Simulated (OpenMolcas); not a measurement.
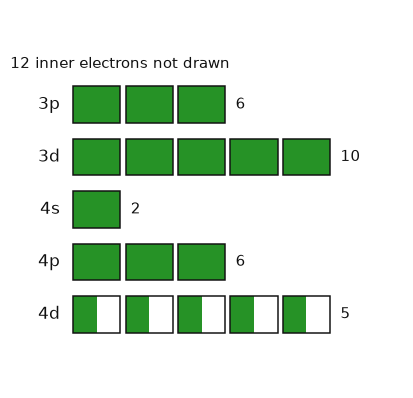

The outer shells of the leading configuration of the lowest level: a box for each of the 2l + 1 orbitals, shaded by the share of the shell that is filled, with the electron count at the right.

**Rh⁴⁺ complex: multiconfigurational calculation (part 1 of 2)**

System: Rh⁴⁺ with 6 ligands (OH; octahedron, 2.02 Å), neutralised by 6 outer point charges of +0.33 e, whose field is part of the energies.
Method: state-averaged CASSCF, active space 5 electrons in the shell 4d, basis ANO-RCC-VDZP on the metal and ANO-RCC-VDZP on the ligands, DKH2 scalar Hamiltonian, spin-orbit coupling by RASSI with atomic mean-field integrals (OpenMolcas).

**Input**
```
&GATEWAY
Coord
13

Rh 0.0 0.0 0.0
O 2.020000 0.000000 0.000000
H 2.429940 0.879119 0.000000
O 0.000000 2.020000 0.000000
H 0.000000 2.429940 0.879119
O -2.020000 0.000000 0.000000
H -2.429940 -0.879119 0.000000
O 0.000000 -2.020000 0.000000
H 0.000000 -2.429940 -0.879119
O 0.000000 0.000000 2.020000
H 0.879119 0.000000 2.429940
O 0.000000 0.000000 -2.020000
H -0.879119 0.000000 -2.429940
Basis=Rh.ANO-RCC-VDZP,H.ANO-RCC-VDZP,O.ANO-RCC-VDZP
Group=XYZ
NoMove
AngMom=0.0 0.0 0.0
AMFI
RICD
XField
3 Angstrom 0
5.220000 0.000000 0.000000 0.333333
0.000000 5.220000 0.000000 0.333333
0.000000 0.000000 5.220000 0.333333
&SEWARD
&RASSCF
FileOrb=start.orb
Symmetry=1
Spin=6
nActEl=5 0 0
Inactive=24 24
Ras2=5 0
CIRoot=1 1 1
SDav=1
CIMx=300
Iter=150 100
PrWF=0.3
OrbListing=Nothing
MaxOrb=0
LevShft=1.0
>>> COPY $Project.JobIph JOB001
&RASSCF
FileOrb=start.orb
Symmetry=1
Spin=4
nActEl=5 0 0
Inactive=24 24
Ras2=5 0
CIRoot=24 24 1
SDav=24
CIMx=300
Iter=150 100
PrWF=0.3
OrbListing=Nothing
MaxOrb=0
LevShft=1.0
>>> COPY $Project.JobIph JOB002
&RASSCF
FileOrb=start.orb
Symmetry=1
Spin=2
nActEl=5 0 0
Inactive=24 24
Ras2=5 0
CIRoot=75 75 1
SDav=75
CIMx=300
Iter=150 100
PrWF=0.3
OrbListing=Nothing
MaxOrb=0
LevShft=1.0
>>> COPY $Project.JobIph JOB003
&RASSI
NrOfJobIphs=3 1 24 75
1
1 2 3 4 5 6 7 8 9 10 11 12 13 14 15 16 17 18 19 20 21 22 23 24
1 2 3 4 5 6 7 8 9 10 11 12 13 14 15 16 17 18 19 20 21 22 23 24 25 26 27
28 29 30 31 32 33 34 35 36 37 38 39 40 41 42 43 44 45 46 47 48 49 50 51
52 53 54 55 56 57 58 59 60 61 62 63 64 65 66 67 68 69 70 71 72 73 74 75
IphNames
JOB001
JOB002
JOB003
EJob
SpinOrbit
DIPRint=1.0
SOCoupling=1000.0
Subsets=2
Property=9
'ANGMOM' 1 'ANGMOM' 2 'ANGMOM' 3 'MLTPL  1' 1 'MLTPL  1' 2 'MLTPL  1' 3
'AMFI' 1 'AMFI' 2 'AMFI' 3
SOProperty=3
'ANGMOM' 1 'ANGMOM' 2 'ANGMOM' 3
```

The file start.orb holds starting orbitals from an earlier step. A driver script formed the levels outside the program, from RASSI's spin-orbit matrix and the active-space energies, averaged over the components of each term or state.

Hardware: 1 thread of Arm Neoverse V1, 24 GiB of memory available, shared host.

Run as:
```bash
OMP_NUM_THREADS=1 MOLCAS_MEM=2457 MOLCAS_PROJECT=a pymolcas a.inp > a.log  # once for each step of the input, in one work folder
```

**The program's output (extracts)**
```
--- SEWARD ---
Basis set label: RH.ANO-RCC...6S5P3D1F.

      Electronic valence basis set:
      ------------------
      Associated Effective Charge  45.000000 au
      Associated Actual Charge     45.000000 au
      Nuclear Model: Point charge

      Shell  nPrim  nBasis  Cartesian Spherical Contaminant
         s      21       6        X
         p      18       5        X
         d      13       3                 X
         f       6       1                 X
                  Relativistic Douglas-Kroll-Hess integrals:
                    - DKH order of Hamiltonian: 2
                    - DKH order of Properties : 0
                  Atomic mean-field integrals
--- RASSCF ---
Wave function specifications:
      -----------------------------

      Number of closed shell electrons          96
      Number of electrons in active shells       5
      Max number of holes in RAS1 space          0
      Max nr of electrons in RAS3 space          0
      Number of inactive orbitals               48
      Number of active orbitals                  5
      Number of secondary orbitals             104
      Spin quantum number                      2.5
      State symmetry                             1
Orbital specifications:
      -----------------------

      Symmetry species                           1   2
                                                ag  au
      Frozen orbitals                            0   0
      Inactive orbitals                         24  24
      Active orbitals                            5   0
      RAS1 orbitals                              0   0
      RAS2 orbitals                              5   0
      RAS3 orbitals                              0   0
      Secondary orbitals                        49  55
      Deleted orbitals                           0   0
      Number of basis functions                 78  79
      Number of CSFs                             1
      Number of root(s) required                 1
      Iter CI   SX   CI       RASSCF       Energy    max ROT     max BLB   max BLB  Level Ln srch  Step   QN
          iter iter root      energy       change     param      element    value   shift minimum  type update
 Nr of preliminary CI iterations:   1
      Total energies have been shifted. Add                -5000.00 au
        1   1   10    1  -232.92324125    0.00E+00  -1.00E-01   29  35 1  3.74E-01*  1.37   0.00    SX    NO
        2   1   10    1  -233.52623427   -6.03E-01*  8.67E-02   23  27 1 -1.10E-01*  1.11   0.00    SX    NO
        3   1   10    1  -233.67608946   -1.50E-01*  5.82E-02   23  27 1 -7.27E-02*  0.98   0.00    SX    NO
        4   1   10    1  -233.72479024   -4.87E-02*  3.70E-02   23  27 1 -4.62E-02*  0.92   0.00    SX    NO
        5   1   10    1  -233.74415478   -1.94E-02*  4.38E-02   23  27 1 -3.08E-02*  0.89   2.50    LS   YES
        6   1   10    1  -233.75624073   -1.21E-02* -2.55E-02   16  36 1  1.63E-02*  0.86   1.49    QN   YES
        7   1   10    1  -233.75997219   -3.73E-03* -1.07E-02    7  35 2 -8.69E-03*  0.85   1.44    LS   YES
        8   1   10    1  -233.76035318   -3.81E-04*  3.03E-03    7  35 2 -1.05E-02*  0.85   1.05    QN   YES
        9   1    9    1  -233.76086671   -5.14E-04*  2.29E-03   19  38 2  2.66E-03*  0.85   1.77    LS   YES
       10   1    9    1  -233.76098648   -1.20E-04*  1.47E-03    9  37 2  5.16E-03*  0.85   1.02    QN   YES
       11   1    9    1  -233.76104759   -6.11E-05*  1.08E-03    9  37 2  1.37E-03*  0.85   1.74    LS   YES
       12   1    9    1  -233.76106111   -1.35E-05*  1.13E-03    7  34 1 -2.02E-03*  0.85   1.01    QN   YES
       13   1    8    1  -233.76107689   -1.58E-05*  2.99E-04   19  30 1 -5.07E-04*  0.85   1.32    QN   YES
       14   1    7    1  -233.76108053   -3.64E-06*  2.24E-04   19  30 1 -2.96E-04*  0.85   1.44    QN   YES
       15   1    7    1  -233.76108166   -1.13E-06* -1.37E-04    7  34 1  1.59E-04*  0.85   1.41    QN   YES
       16   1    7    1  -233.76108200   -3.41E-07* -9.48E-05   19  36 1 -6.17E-05   0.85   1.47    QN   YES
       17   1    6    1  -233.76108211   -1.14E-07*  4.66E-05   19  36 1 -3.66E-05   0.85   1.39    QN   YES
       18   1    6    1  -233.76108214   -2.94E-08*  1.67E-05    7  34 1 -1.93E-05   0.85   1.37    QN   YES
       19   1    5    1  -233.76108215   -6.82E-09  -9.14E-06   19  30 1  9.41E-06   0.85   1.36    QN   YES
      Convergence after 19 iterations
       20   1    5    1  -233.76108215   -1.65E-09  -9.14E-06   19  30 1  4.55E-06   0.85   1.36    QN   YES
      Natural orbitals and occupation numbers for root  1
      sym 1:   1.000000   1.000000   1.000000   1.000000   1.000000
::    RASSCF root number  1 Total energy:  -5233.76108215
--- RASSCF ---
Wave function specifications:
      -----------------------------

      Number of closed shell electrons          96
      Number of electrons in active shells       5
      Max number of holes in RAS1 space          0
      Max nr of electrons in RAS3 space          0
      Number of inactive orbitals               48
      Number of active orbitals                  5
      Number of secondary orbitals             104
      Spin quantum number                      1.5
      State symmetry                             1
Orbital specifications:
      -----------------------

      Symmetry species                           1   2
                                                ag  au
      Frozen orbitals                            0   0
      Inactive orbitals                         24  24
      Active orbitals                            5   0
      RAS1 orbitals                              0   0
      RAS2 orbitals                              5   0
      RAS3 orbitals                              0   0
      Secondary orbitals                        49  55
      Deleted orbitals                           0   0
      Number of basis functions                 78  79
      Number of CSFs                            24
      Number of root(s) required                24
      Iter CI   SX   CI       RASSCF       Energy    max ROT     max BLB   max BLB  Level Ln srch  Step   QN
          iter iter root      energy       change     param      element    value   shift minimum  type update
 Nr of preliminary CI iterations:   1
      Total energies have been shifted. Add                -5000.00 au
        1   1   10    0  -233.62991026    0.00E+00   8.27E-03   26  32 1 -1.77E-02*  0.83   0.00    SX    NO
        2   1   10    0  -233.63210826   -2.20E-03* -5.62E-03   26  32 1 -9.36E-03*  0.83   0.00    SX    NO
        3   1   10    0  -233.63304030   -9.32E-04* -4.24E-03   26  32 1 -5.49E-03*  0.82   0.00    SX    NO
        4   1    9    0  -233.63349092   -4.51E-04* -3.42E-03   23  25 1 -3.42E-03*  0.82   0.00    SX    NO
        5   1    9    0  -233.63372650   -2.36E-04* -4.97E-03   23  25 1 -2.77E-03*  0.82   2.50    LS   YES
        6   1    9    0  -233.63394113   -2.15E-04* -4.42E-03   23  25 1 -1.82E-03*  0.82   1.91    LS   YES
        7   1    9    0  -233.63400449   -6.34E-05*  1.47E-03   16  27 1  1.67E-03*  0.82   1.03    QN   YES
        8   1    9    0  -233.63403190   -2.74E-05*  2.17E-03   16  27 1  1.16E-03*  0.82   2.50    LS   YES
        9   1    9    0  -233.63405611   -2.42E-05*  2.21E-03   29  35 1  6.87E-04*  0.82   1.74    QN   YES
       10   1    8    0  -233.63406808   -1.20E-05* -5.34E-04   26  32 1 -4.47E-04*  0.82   1.12    QN   YES
       11   1    8    0  -233.63407038   -2.30E-06* -4.04E-04   18  30 1  2.70E-04*  0.82   1.76    LS   YES
       12   1    8    0  -233.63407091   -5.26E-07*  2.48E-04   16  27 1 -2.49E-04*  0.82   1.00    QN   YES
       13   1    7    0  -233.63407155   -6.41E-07*  1.55E-04   16  27 1 -8.90E-05   0.82   1.44    QN   YES
       14   1    7    0  -233.63407172   -1.69E-07*  6.72E-05   21  36 1 -4.49E-05   0.82   1.37    QN   YES
       15   1    6    0  -233.63407177   -5.27E-08*  4.51E-05   21  36 1 -4.06E-05   0.82   1.57    QN   YES
       16   1    6    0  -233.63407179   -1.93E-08*  1.67E-05   21  36 1 -1.84E-05   0.82   1.28    QN   YES
       17   1    5    0  -233.63407179   -3.63E-09   1.04E-05   18  30 1 -8.31E-06   0.82   1.52    QN   YES
      Convergence after 17 iterations
       18   1    5    0  -233.63407179   -1.26E-09   1.04E-05   18  36 1 -3.90E-06   0.82   1.52    QN   YES
      Natural orbitals and occupation numbers for root  1
      sym 1:   1.252901   1.739132   0.747053   1.002473   0.258441
      Natural orbitals and occupation numbers for root  2
      sym 1:   1.000957   1.253715   0.259748   1.739747   0.745834
      Natural orbitals and occupation numbers for root  3
      sym 1:   1.497179   1.497179   0.502821   1.000000   0.502821
::    RASSCF root number  1 Total energy:  -5233.77910447
::    RASSCF root number  2 Total energy:  -5233.77910447
::    RASSCF root number  3 Total energy:  -5233.77861202
::    RASSCF root number  4 Total energy:  -5233.75311015
::    RASSCF root number  5 Total energy:  -5233.75182683
::    RASSCF root number  6 Total energy:  -5233.75182683
::    RASSCF root number  7 Total energy:  -5233.67001110
::    RASSCF root number  8 Total energy:  -5233.66216429
::    RASSCF root number  9 Total energy:  -5233.66216429
::    RASSCF root number 10 Total energy:  -5233.64774879
::    RASSCF root number 11 Total energy:  -5233.64774879
::    RASSCF root number 12 Total energy:  -5233.64583509
::    RASSCF root number 13 Total energy:  -5233.64244561
::    RASSCF root number 14 Total energy:  -5233.64244561
::    RASSCF root number 15 Total energy:  -5233.60445280
::    RASSCF root number 16 Total energy:  -5233.60235383
::    RASSCF root number 17 Total energy:  -5233.59975451
::    RASSCF root number 18 Total energy:  -5233.59975451
::    RASSCF root number 19 Total energy:  -5233.51440175
::    RASSCF root number 20 Total energy:  -5233.51440175
::    RASSCF root number 21 Total energy:  -5233.51124192
::    RASSCF root number 22 Total energy:  -5233.48597327
::    RASSCF root number 23 Total energy:  -5233.48597327
::    RASSCF root number 24 Total energy:  -5233.48526706
--- RASSCF ---
Wave function specifications:
      -----------------------------

      Number of closed shell electrons          96
      Number of electrons in active shells       5
      Max number of holes in RAS1 space          0
      Max nr of electrons in RAS3 space          0
      Number of inactive orbitals               48
      Number of active orbitals                  5
      Number of secondary orbitals             104
      Spin quantum number                      0.5
      State symmetry                             1
Orbital specifications:
      -----------------------

      Symmetry species                           1   2
                                                ag  au
      Frozen orbitals                            0   0
      Inactive orbitals                         24  24
      Active orbitals                            5   0
      RAS1 orbitals                              0   0
      RAS2 orbitals                              5   0
      RAS3 orbitals                              0   0
      Secondary orbitals                        49  55
      Deleted orbitals                           0   0
      Number of basis functions                 78  79
      Number of CSFs                            75
      Number of root(s) required                75
      Iter CI   SX   CI       RASSCF       Energy    max ROT     max BLB   max BLB  Level Ln srch  Step   QN
          iter iter root      energy       change     param      element    value   shift minimum  type update
 Nr of preliminary CI iterations:   1
      Total energies have been shifted. Add                -5000.00 au
        1   1   10    0  -233.56043687    0.00E+00  -5.78E-03   28  34 1 -9.08E-03*  0.80   0.00    SX    NO
        2   1   10    0  -233.56125161   -8.15E-04* -3.86E-03   28  34 1 -5.18E-03*  0.80   0.00    SX    NO
        3   1   10    0  -233.56159774   -3.46E-04* -2.97E-03   21  28 1 -3.10E-03*  0.80   0.00    SX    NO
        4   1    9    0  -233.56176681   -1.69E-04* -2.40E-03   23  26 1 -2.40E-03*  0.80   0.00    SX    NO
        5   1    9    0  -233.56185676   -9.00E-05* -3.53E-03   23  26 1 -1.98E-03*  0.79   2.50    LS   YES
        6   1    8    0  -233.56194094   -8.42E-05* -3.34E-03   23  26 1 -1.35E-03*  0.79   1.96    LS   YES
        7   1    9    0  -233.56196769   -2.67E-05*  1.10E-03   16  29 1  9.00E-04*  0.79   1.02    QN   YES
        8   1    8    0  -233.56197945   -1.18E-05*  1.64E-03   16  29 1  6.72E-04*  0.79   2.50    LS   YES
        9   1    8    0  -233.56199007   -1.06E-05*  1.28E-03   23  26 1 -3.55E-04*  0.79   1.79    LS   YES
       10   1    8    0  -233.56199264   -2.56E-06*  3.16E-04   28  34 1 -3.38E-04*  0.79   1.01    QN   YES
       11   1    8    0  -233.56199437   -1.74E-06*  3.41E-04   18  30 1  2.03E-04*  0.79   2.08    LS   YES
       12   1    8    0  -233.56199502   -6.44E-07*  3.67E-04   10  35 2 -2.83E-04*  0.79   1.00    QN   YES
       13   1    7    0  -233.56199553   -5.15E-07* -2.01E-04   10  32 2 -6.56E-05   0.79   1.20    QN   YES
       14   1    7    0  -233.56199568   -1.44E-07* -1.38E-04   21  28 1  5.65E-05   0.79   1.69    LS   YES
       15   1    7    0  -233.56199571   -2.83E-08*  8.69E-05    8  35 1  5.86E-05   0.79   0.99    QN   YES
       16   1    6    0  -233.56199575   -4.12E-08*  7.01E-05   21  36 1 -2.77E-05   0.79   1.81    LS   YES
       17   1    6    0  -233.56199576   -1.02E-08* -1.54E-05   21  36 1 -1.73E-05   0.79   1.00    QN   YES
       18   1    6    0  -233.56199576   -5.82E-09  -2.08E-05   18  30 1 -9.75E-06   0.79   2.14    QN   YES
      Convergence after 18 iterations
       19   1    6    0  -233.56199577   -3.15E-09  -2.08E-05   18  36 1 -3.24E-06   0.79   2.14    QN   YES
      Natural orbitals and occupation numbers for root  1
      sym 1:   1.984515   1.005116   0.009400   1.986664   0.014305
      Natural orbitals and occupation numbers for root  2
      sym 1:   1.984395   1.986783   0.009423   1.005116   0.014282
      Natural orbitals and occupation numbers for root  3
      sym 1:   1.989059   1.000795   0.010544   1.989059   0.010544
::    RASSCF root number  1 Total energy:  -5233.83923271
::    RASSCF root number  2 Total energy:  -5233.83923271
::    RASSCF root number  3 Total energy:  -5233.83716355
::    RASSCF root number  4 Total energy:  -5233.73443138
::    RASSCF root number  5 Total energy:  -5233.73443138
::    RASSCF root number  6 Total energy:  -5233.73418372
::    RASSCF root number  7 Total energy:  -5233.72839772
::    RASSCF root number  8 Total energy:  -5233.72207509
::    RASSCF root number  9 Total energy:  -5233.72104944
::    RASSCF root number 10 Total energy:  -5233.72104944
::    RASSCF root number 11 Total energy:  -5233.71085609
::    RASSCF root number 12 Total energy:  -5233.71085609
::    RASSCF root number 13 Total energy:  -5233.69159269
::    RASSCF root number 14 Total energy:  -5233.69159269
::    RASSCF root number 15 Total energy:  -5233.69031477
::    RASSCF root number 16 Total energy:  -5233.68803889
::    RASSCF root number 17 Total energy:  -5233.68650912
::    RASSCF root number 18 Total energy:  -5233.68650912
::    RASSCF root number 19 Total energy:  -5233.66624337
::    RASSCF root number 20 Total energy:  -5233.64418361
::    RASSCF root number 21 Total energy:  -5233.64418361
::    RASSCF root number 22 Total energy:  -5233.62432609
::    RASSCF root number 23 Total energy:  -5233.61001956
::    RASSCF root number 24 Total energy:  -5233.61001956
::    RASSCF root number 25 Total energy:  -5233.60977320
::    RASSCF root number 26 Total energy:  -5233.60141006
::    RASSCF root number 27 Total energy:  -5233.60141006
::    RASSCF root number 28 Total energy:  -5233.59150945
::    RASSCF root number 29 Total energy:  -5233.59150945
::    RASSCF root number 30 Total energy:  -5233.58980355
```

(Continued in part 2.) Outcome of the run: converged.

Cost: the OpenMolcas run behind this (13 atoms in its input) needed 69 s of wall time on one thread of Arm Neoverse V1. The machine was shared with other jobs.
